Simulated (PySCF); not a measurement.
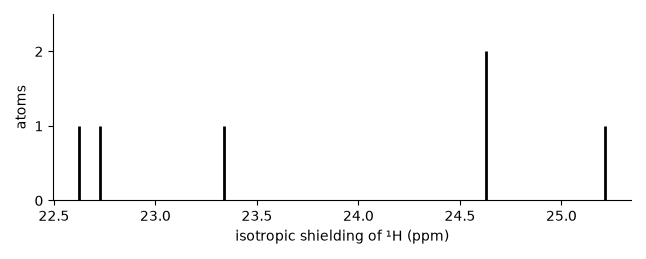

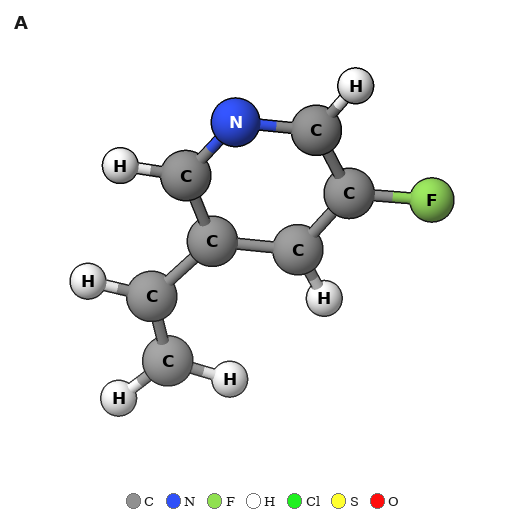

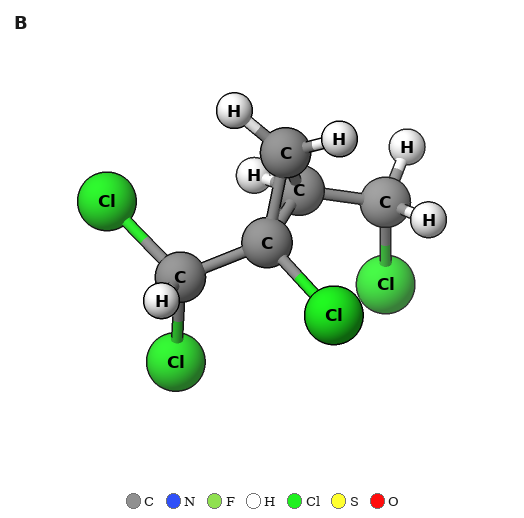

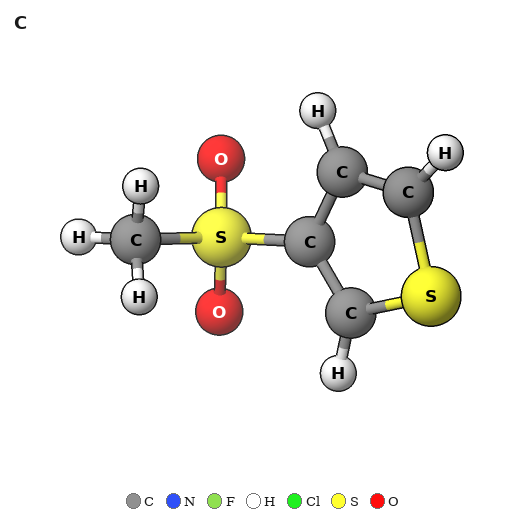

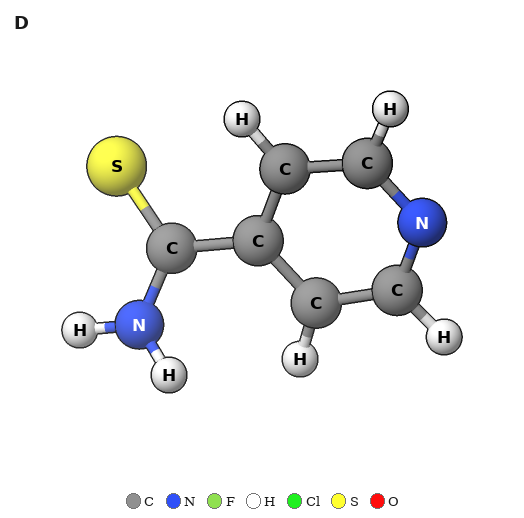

The sticks are computed shieldings of one of the molecules, for one fixed geometry (GFN2-xTB) with near-equal lines merged to their mean. Low shielding means a high chemical shift. Method: GIAO PBE0/pcSseg-1 NMR shielding, non-relativistic, gas phase (PySCF 2.14.0).

Match the spectrum to a structure.

D, `NC(=S)c1ccncc1`. Its 6 H atoms give lines at 22.63, 22.73, 23.34, 24.63 (2 atoms), 25.21 ppm.

Time and hardware: 4 timed runs behind this (PBE0/pcSseg-1 NMR shielding; inputs of 15 atoms) took 29 to 43 s of wall time each, on one thread (processor not recorded).
